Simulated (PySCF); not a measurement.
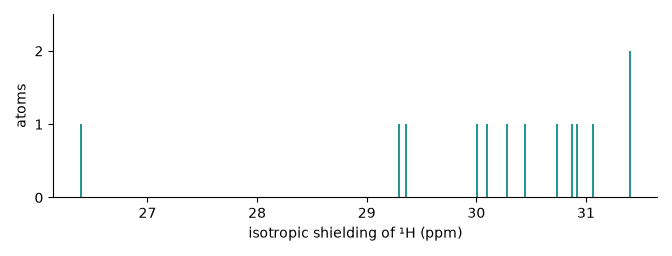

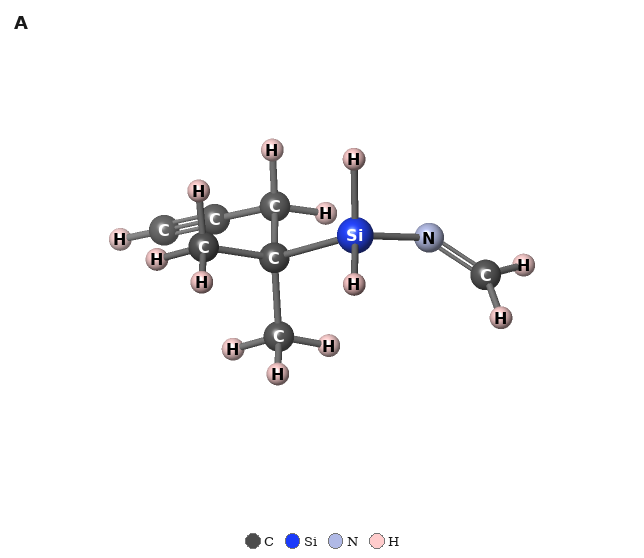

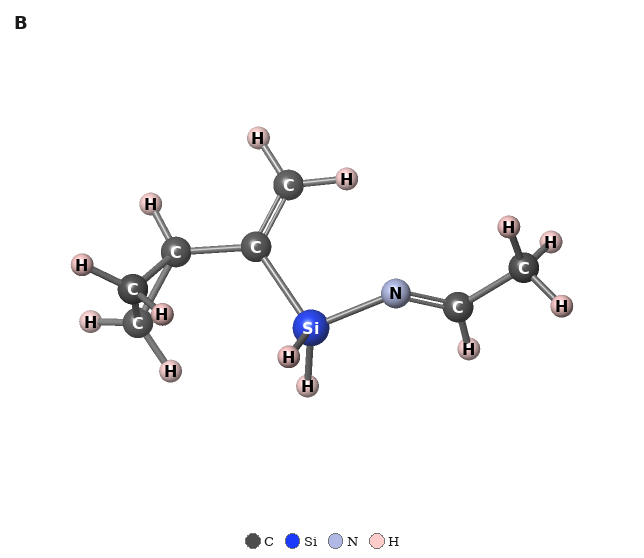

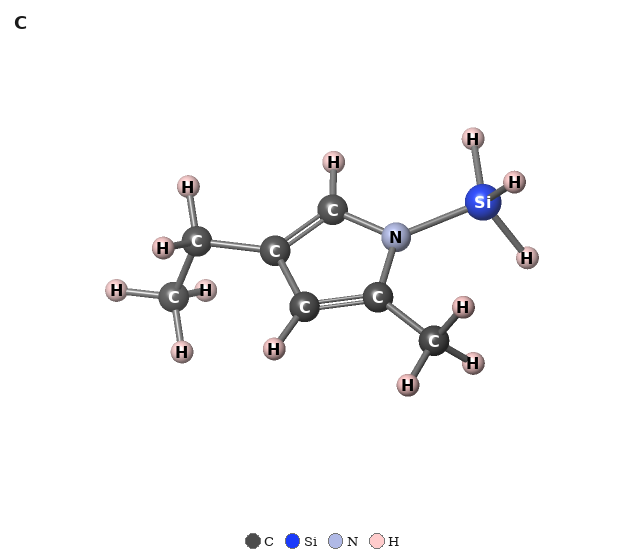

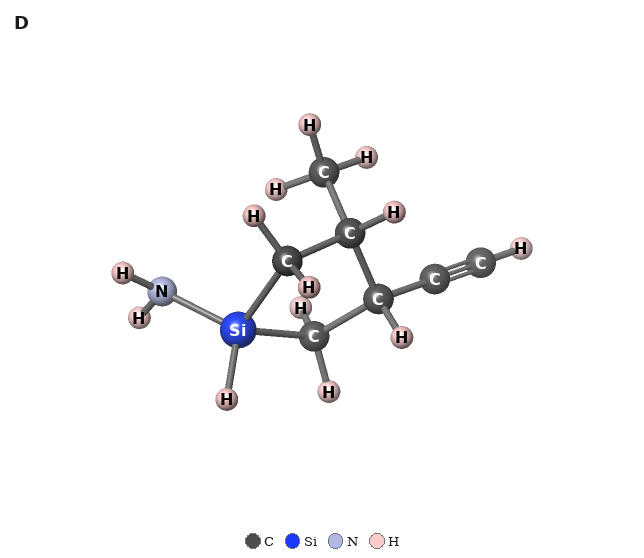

The sticks are computed shieldings of one of the molecules, for one fixed geometry (GFN2-xTB) with near-equal lines merged to their mean. Low shielding means a high chemical shift. Method: GIAO PBE0/pcSseg-1 NMR shielding, non-relativistic, gas phase (PySCF 2.14.0).

> Match the spectrum to a structure.

D, `C#C[C@@H]1C[Si@H](N)C[C@@H]1C`. Its 13 H atoms give lines at 26.39, 29.30, 29.36, 30.01, 30.10, 30.28, 30.44, 30.73, 30.87, 30.91, 31.06, 31.40 (2 atoms) ppm.

The geometry is semi-empirical. Around Si such bond lengths and angles can be off by a tenth of an ångström or more and by several degrees, and values that hang on the shape move with them.

Timing: 4 timed runs behind this (PBE0/pcSseg-1 NMR shielding; inputs of 22 atoms) needed 1.8 to 2.2 min of wall time each, on one thread of Intel Xeon at 2.5 GHz. The hosts were shared with other jobs.
